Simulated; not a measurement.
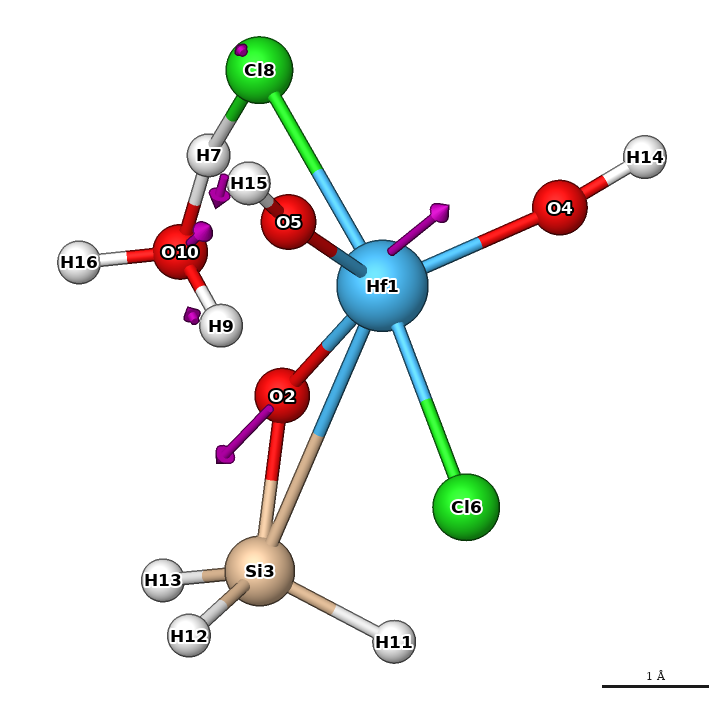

Arrows show the forces on the atoms, 0.5 Å of arrow for 1 eV/Å; forces under a tenth of the largest aren't drawn. Charge 0, singlet. Level of theory: PBE0-D4/def2-SVP.

Which bond do the forces act along most?

Answer. Hf1–O2, now 1.970 Å: the forces push its atoms apart, so a first step downhill lengthens it.

Time and hardware: the PBE0-D4/def2-SVP run behind this (16 atoms in its input) took 1.7 min (wall time) on one NVIDIA H100 GPU, with 4 threads of AMD EPYC 7R13. The host and GPU were shared, and the program was a development build.
